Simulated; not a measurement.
**Al2Ru: single-point calculation**

Al2Ru (3 atoms in the cell), computed with DFT r2SCAN, scalar-relativistic, plane waves, PAW, no spin polarisation.

The structure was made by swapping elements on the sites of another compound; it need not be a known phase. It belongs to a series of runs on one base structure; here: the structure that the rattled cuprite type (Pn-3m, No. 224) fell into. Figures and captions count atoms from 1; the log counts them from 0 in places.

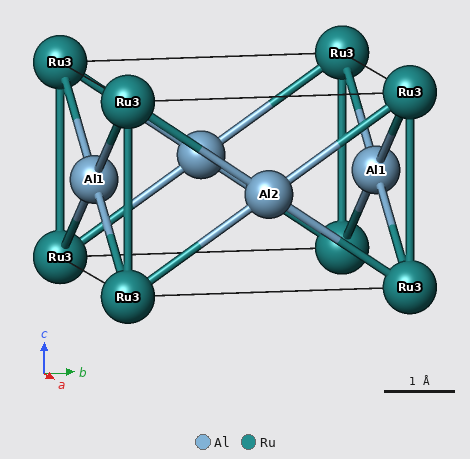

Fig. 1: The structure (ball-and-stick view of the cell of the calculation, seen slightly off an axis; atoms are numbered from 1 in the order of the input). An atom can appear more than once, as a periodic image.

Input
```yaml
crystal:
  lattice:
    - [4.1895665757, 0.0, 0.0]
    - [0.0, 4.1895665757, 0.0]
    - [0.0, 0.0, 2.8442163489]
  atoms:
    - { symbol: Al, position: [0.5, 0.0, 0.5] }
    - { symbol: Al, position: [0.0, 0.5, 0.5] }
    - { symbol: Ru, position: [0.0, 0.0, 0.0] }
basis:
  ecutwfc: 500
kpoints:
  mp_grid: { grid: [4, 4, 6] }
hamiltonian:
  xc: r2scan
scf:
  occupations: { method: gaussian, width: 0.1 }
  lower_state_search: "off"
output:
  forces: true
  stress: true
  eigenvalues: true
```

Run as:
```bash
dft run input.yaml --threads 1 --pin off --max-ram 3072MiB --backend cpu --events-out ev --progress --plain --runs-dir out
```

What the program printed
```
Engine: dft, aarch64-unknown-linux-gnu
Pseudopotentials: kind: paw
Pseudopotential: Al, paw, valence charge 3, recommended cutoff 500 eV (meta_gga), Al.paw
Pseudopotential: Ru, paw, valence charge 16, recommended cutoff 500 eV (meta_gga), Ru.paw
Functional definition: r2SCAN
  parameter k0 = 0.174
  parameter k1 = 0.065
  parameter a1 = 4.9479
  exchange = r2scan_x(k0 = k0, k1 = k1, a1 = a1)
  correlation = r2scan_c
Crystal: 3 atoms, lattice volume = 49.923 Å³
Basis set: ecut = 500 eV, 1243 PW (Γ), exchange–correlation on 128×128×96 points (64 copies of the dense FFT grid, shifted against one another)
Bands: 15, of which v1, the nominal top of the filled ones, is band 11 counted from 1 (10 counted from 0)
Symmetry: 16 space group operations
Space group: P4/mmm (ITA 123), of the structure as read, at distance tolerance 3.7e-5 Å
k-points: 24 of 96
Non-local potential: Al, projectors of the file, l = 0: 2, l = 1: 2, l = 2: 1
Non-local potential: Ru, projectors of the file, l = 0: 3, l = 1: 2, l = 2: 2, l = 3: 1
PAW form: soft (Blöchl's): semilocal exchange-correlation on the pseudo side does not see the compensation charge
PAW frozen core: Al, regenerated for the run's functional (the file was generated under x = pbe(κ = 0.804, μ = 0.2195149727645171), c = pbe(β = 0.06672455060314922))
PAW frozen core: Ru, regenerated for the run's functional (the file was generated under x = pbe(κ = 0.804, μ = 0.2195149727645171), c = pbe(β = 0.06672455060314922))
PAW one-centre angular grid: Al, 302 points (default); XC on 160 Gauss nodes
PAW one-centre angular grid: Ru, 590 points (default); XC on 160 Gauss nodes
Initial density: superposition of atomic densities (neutral atoms: chi_scale 0, normalization atom), corrected by the library's trained network
Initial wavefunctions: pseudopotential atomic-orbital guess
Functional: x = r2scan, c = r2scan; τ floored in thin density (d = 2e-4 eV/Å³)
SCF iter   1: F=-6973.203893 eV  HF=-6973.217019 eV  |F-HF|=1.31e-2  |Δ(HF+E_count)|=         —  Δρ=7.26e-3  dr2=4.74e-2  dr2_τ=2.24e-2  ethr=1.77e-3  ⟨swp⟩=5.8  Hψ=2111  notcnv=0
preconditioner: auto → none  [insulator: Δε(μ)=0.365 eV  Ē_g=7.270 eV  σ=0.100 eV  W_gap=0.91  n_scr=10 (ndim 8)  ℏωp=19.7 eV  f_vac=0.000  D(μ)=0.57/eV (n_scr^D=0)  ε∞_Penn≈8.3]
SCF iter   2: F=-6973.162609 eV  HF=-6973.247420 eV  |F-HF|=8.48e-2  |Δ(HF+E_count)|=   3.04e-2  Δρ=1.13e-2  dr2=9.87e-2  dr2_τ=8.30e-3  ethr=2.15e-4  ⟨swp⟩=2.2  Hψ=889  notcnv=0  defer=5
SCF iter   3: F=-6973.231639 eV  HF=-6973.232215 eV  |F-HF|=5.76e-4  |Δ(HF+E_count)|=   1.52e-2  Δρ=3.03e-3  dr2=2.71e-3  dr2_τ=9.61e-5  ethr=2.15e-4  ⟨swp⟩=2.0  Hψ=648  notcnv=0  defer=5
SCF iter   4: F=-6973.232266 eV  HF=-6973.232320 eV  |F-HF|=5.48e-5  |Δ(HF+E_count)|=   1.05e-4  Δρ=4.10e-4  dr2=1.42e-4  dr2_τ=4.54e-6  ethr=1.23e-5  ⟨swp⟩=2.1  Hψ=707  notcnv=0  defer=5
SCF iter   5: F=-6973.232325 eV  HF=-6973.232322 eV  |F-HF|=2.83e-6  |Δ(HF+E_count)|=   2.04e-6  Δρ=1.40e-4  dr2=6.93e-6  dr2_τ=8.74e-7  ethr=6.45e-7  ⟨swp⟩=2.2  Hψ=621  notcnv=0  defer=5
SCF iter   6: F=-6973.232326 eV  HF=-6973.232326 eV  |F-HF|=6.44e-8  |Δ(HF+E_count)|=   3.77e-6  Δρ=2.11e-5  dr2=1.58e-7  dr2_τ=1.54e-8  ethr=3.15e-8  ⟨swp⟩=2.2  Hψ=546  notcnv=0  defer=5
SCF iter   7: F=-6973.232326 eV  HF=-6973.232326 eV  |F-HF|=1.07e-9  |Δ(HF+E_count)|=   1.21e-7  Δρ=2.26e-6  dr2=9.00e-10  dr2_τ=8.09e-10  ethr=4.55e-10  ⟨swp⟩=6.6  Hψ=1739  notcnv=0
SCF 1 converged in 7 iterations: F = -6973.232326 eV  dr2 = 9.00e-10
  greatest PAW one-centre occupation: 0.998 electrons in one spin orbital (limit 2), on the Ru atom at site 2 (counted from 0), in its partial waves of l = 1
SCF converged after 7 iterations
Free energy (F): -6973.232326 eV
Harris-Foulkes:  -6973.232326 eV  (|F-HF|=1.07e-9)
Internal energy: -6973.229576 eV  (E = F + TS)
E sigma→0 (E₀):  -6973.230951 eV
Entropy (-TS):   -0.002750 eV (-0.917 meV/atom)
Fermi energy:    11.164772 eV
--- Per-component energies (eV) ---
  E_band       = -218.310348
  E_kinetic    = 565.606056
  E_local      = -2508.373782  (includes V_loc(G=0)·N_el)
  E_nonlocal   = 363.770819
  E_hartree    = 953.826282
  E_xc         = -259.048720
  E_vxc        = -331.810630  (∫ρ·V_xc dr)
  E_paw        = -4426.418888  (= ΣΔE_a)
  E_vpaw       = -237.070882  (= ΣTr[D̂ρ^β])
  E_aug_tail   = 0.000088  (compensation charges beyond the density's cutoff)
  E_vtau       = 21.915285  (kinetic-family band-sum trace: ∫τ·v_τ [+ j·A + Jᵃ·Aᵃ] dr)
  E_ewald      = -1662.160261
  E_core_change = -0.431172  (= ΣΔE_core)
  E_smearing   = -0.002750  (= −TS)
  E_closure    = 0.000000  (closes the sum)
  Σ components = -6973.232326   (vs F -6973.232326, Δ=0.00e0)
--- Forces (eV/Å), atoms counted from 1 ---
  atom   1  Al    -0.00000000    -0.00000000     0.00000000
  atom   2  Al     0.00000000     0.00000000     0.00000000
  atom   3  Ru    -0.00000000    -0.00000000     0.00000000
  max |Σ_I F_I| component: 2.69e-30 eV/Å
--- Stress (GPa, compression-positive) ---
       -0.452783       0.000000       0.000000
        0.000000      -0.452783       0.000000
        0.000000       0.000000       0.878678
  P = ⅓ Tr σ = -0.0090 GPa (-0.090 kbar)
--- Band table (eV; the first three rows and the last of 24) ---
  k-point 0: bands = ["-63.2218", "-32.5256", "-32.5256", "-32.3303", "0.9155", "5.5726", "7.0225", "8.8766", "9.4428", "9.4428", "10.3004", "10.3004", "14.4038", "15.3869", "17.7463"]
  k-point 1: bands = ["-63.2134", "-32.5157", "-32.5157", "-32.4239", "1.5056", "5.9129", "7.5894", "8.2086", "8.2086", "9.0930", "11.6088", "11.6088", "14.1704", "15.4263", "16.3588"]
  k-point 2: bands = ["-63.1967", "-32.6081", "-32.4957", "-32.4957", "3.1641", "6.7296", "7.0072", "7.0072", "7.8505", "9.5771", "12.9012", "13.5344", "13.5344", "15.3080", "15.9724"]
  k-point 23: bands = ["-63.1884", "-32.6955", "-32.4887", "-32.4887", "5.4724", "5.4724", "8.5897", "9.3029", "9.5180", "9.5864", "9.5864", "10.1120", "10.4820", "15.0106", "15.0106"]
```

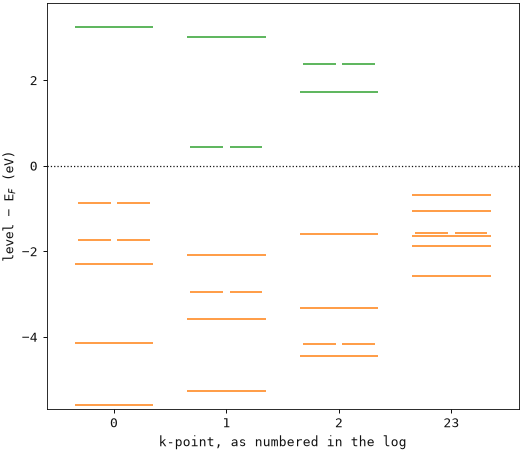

Fig. 2: Kohn–Sham levels near the Fermi level (dotted) at the few k-points that the log prints; levels within 0.02 eV of each other stand side by side. The system is metallic on the full mesh.

Summary

- outcome: converged
- space group (tolerance 0.01 Å): P4/mmm (123)
- electrons treated: 22
- free energy: −6973.2323 eV
- Fermi energy: 11.165 eV
- gap on the k-point mesh: none (metallic)
- pressure: −0.01 GPa
- largest force (length of the vector): under 0.001 eV/Å
- hardware: 1 thread of Arm Neoverse V1, 24 GiB of memory available, shared host
- wall time: 4.2 s
- peak memory: 0.4 GiB
